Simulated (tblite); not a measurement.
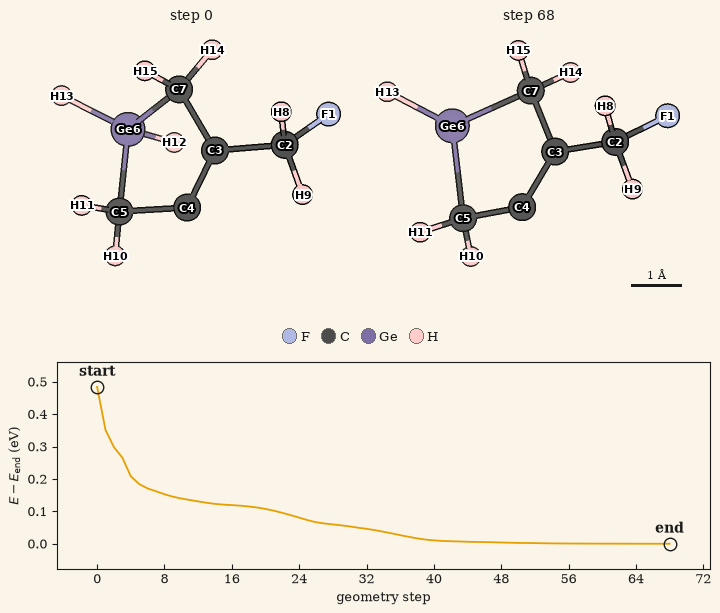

First and last geometry of a relaxation of C$_{5}$H$_{8}$FGe (multiplicity 2), with the history of the run. The picture is a ball-and-stick view, seen at a tilt.

The calculation used tblite, GFN2-xTB geometry optimisation, gas phase. 

Q: What do the curves and the structures tell?

A: It converged. Over 68 geometry steps the energy falls by 0.484 eV. The largest move after the best rigid fit is that of H12, 1.13 Å. Largest moves by element: H 1.13 Å, C 0.45 Å, F 0.41 Å, Ge 0.29 Å. Among the contacts that change: C3–C7 1.478 → 1.530 Å, C5–Ge6 1.986 → 2.039 Å, Ge6–C7 1.948 → 1.990 Å, C4–C5 1.481 → 1.449 Å. Bond angles that change, for instance: H12–Ge6–H13 118.3° → 107.4°, H10–C5–H11 116.4° → 108.4°, C3–C4–C5 120.0° → 127.3°.

```json
{"step": "0", "E − E(0), eV": "0.0000"}
{"step": "1", "E − E(0), eV": "-0.1333"}
{"step": "2", "E − E(0), eV": "-0.1862"}
{"step": "3", "E − E(0), eV": "-0.2186"}
{"step": "4", "E − E(0), eV": "-0.2760"}
{"step": "5", "E − E(0), eV": "-0.3001"}
{"step": "6", "E − E(0), eV": "-0.3136"}
{"step": "7", "E − E(0), eV": "-0.3225"}
{"step": "8", "E − E(0), eV": "-0.3315"}
{"step": "9", "E − E(0), eV": "-0.3390"}
{"step": "10", "E − E(0), eV": "-0.3447"}
{"step": "13", "E − E(0), eV": "-0.3578"}
{"step": "16", "E − E(0), eV": "-0.3650"}
{"step": "19", "E − E(0), eV": "-0.3724"}
{"step": "22", "E − E(0), eV": "-0.3889"}
{"step": "25", "E − E(0), eV": "-0.4115"}
{"step": "28", "E − E(0), eV": "-0.4247"}
{"step": "31", "E − E(0), eV": "-0.4348"}
{"step": "34", "E − E(0), eV": "-0.4472"}
{"step": "37", "E − E(0), eV": "-0.4628"}
{"step": "41", "E − E(0), eV": "-0.4756"}
{"step": "44", "E − E(0), eV": "-0.4782"}
{"step": "47", "E − E(0), eV": "-0.4797"}
{"step": "50", "E − E(0), eV": "-0.4817"}
{"step": "53", "E − E(0), eV": "-0.4828"}
{"step": "56", "E − E(0), eV": "-0.4836"}
{"step": "59", "E − E(0), eV": "-0.4839"}
{"step": "62", "E − E(0), eV": "-0.4841"}
{"step": "65", "E − E(0), eV": "-0.4842"}
{"step": "68", "E − E(0), eV": "-0.4843"}
```

Cost: the GFN2-xTB geometry optimisation behind this (15 atoms in its input) took 0.36 s of wall time on one thread of Arm Neoverse V2, with a peak memory of 0.18 GiB. The host was shared, so the time is rough.
